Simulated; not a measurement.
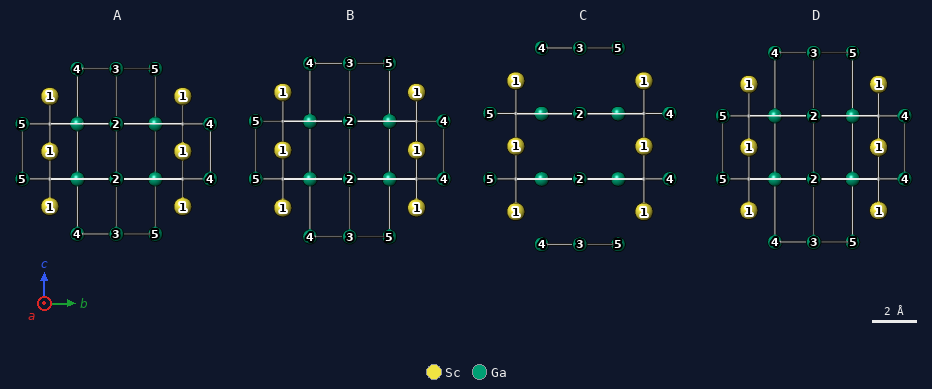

4 geometries from one relaxation of a crystal of ScGa$_{4}$ (a generated structure, set up in P4/mmm) (coarse preliminary run), in shuffled order. A ball-and-stick model of the cell of the calculation, seen along the a axis.

Method: DFT PBE, scalar-relativistic, plane waves, PAW. (plane-wave cutoff 420 eV; k-point mesh 4 × 4 × 6; occupations gaussian; smearing width 0.1 eV; no spin polarisation; cell and atoms relaxed; force threshold 0.04 eV/Å; at most 70 steps)

Put them in the order of the run, from the start to the converged end.

A, B, D, C. They are steps 0, 1, 3, 9, at +236 meV per atom, +127 meV per atom, +15.5 meV per atom relative to the last. The largest moves relative to the cell, 0.032 Å, are those of Ga2, Ga3, Ga4 and Ga5. Ga3 goes along +a. Sc stays in place. Cell: a = b 6.066 → 5.845 Å (−3.7 %), c 2.514 → 2.985 Å (+18.8 %). Volume +10.2 %. Some distances before and after: Ga2–Ga2 2.514 → 2.985 Å, Sc1–Sc1 2.514 → 2.985 Å, Ga2–Ga3 2.512 → 2.356 Å, Ga2–Ga4 2.513 → 2.467 Å. The space group stays P4/mmm (No. 123). Over 7 accepted moves (9 points after the start) the energy falls by 236 meV per atom. Largest force component: 0.63 eV/Å at the start, 0.002 eV/Å at the end. Pressure: 8.42 GPa at the start and 0.12 GPa at the end. At 2 points the geometry stayed and the basis and grid were re-selected for the new cell (energy shift of 5.6 meV per atom at most each time).

Limits of the set-up: the k-point mesh may be coarse for a cell with partly filled bands.

The PBE cell relaxation behind this (5 atoms in its input) took 53 s (wall time) on one thread of Arm Neoverse V2, with a peak memory of 0.4 GiB. Launch command: `dft run input.yaml --threads 1 --pin off --max-ram 2560MiB --backend cpu --events-out ev --progress --plain --runs-dir out`. The host was shared, so the time is rough. The program was a development build.
